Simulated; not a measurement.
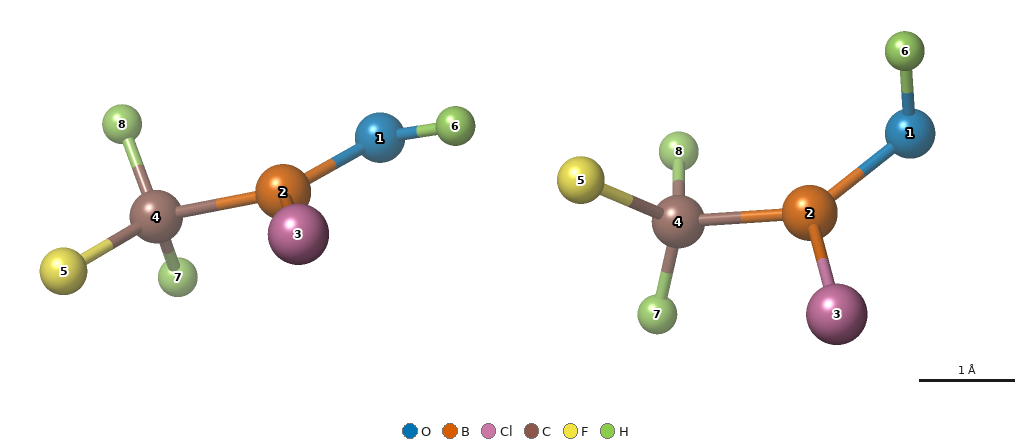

Two geometries of CH3BClFO, drawn at one scale. One is the start of a relaxation, the other its converged end. A ball-and-stick model, seen from a free direction.

Computed with an electronic-structure code, RKS LDA/def2-SVP. Settings: no spin polarisation; force threshold 0.015 eV/Å; at most 40 steps.

Which of the two is the end point?

The left one is the relaxed one. The run was meant to prepare an end point of a later path (torsion) calculation, from a guessed geometry; whether the relaxed structure still is that end point isn't judged here. The atom that moves furthest after the best rigid fit is H6 (1.06 Å). Largest moves by element: H 1.06 Å, F 0.97 Å, Cl 0.94 Å, B 0.26 Å, O 0.23 Å, C 0.09 Å. Among the contacts that change: O1–B2 1.413 → 1.343 Å, C4–F5 1.420 → 1.362 Å, B2–Cl3 1.814 → 1.759 Å, C4–H7 1.070 → 1.121 Å. Bond angles that change, for instance: B2–O1–H6 107.4° → 112.9°, O1–B2–C4 123.8° → 118.4°, B2–C4–H7 113.5° → 108.4°. Among other motions, groups turn about O1–B2 by about 85°, B2–C4 by about 60°. Over 14 accepted moves (17 points after the start) the energy falls by 92.6 kJ/mol. The largest force component goes from 2.2 to 0.014 eV/Å. The line search rejected the trial steps at points 5, 10, 14 of the run, counted from 0. The run took 76 s on 1 thread of Arm Neoverse N1, with other jobs on the host, peak memory 0.17 GiB.
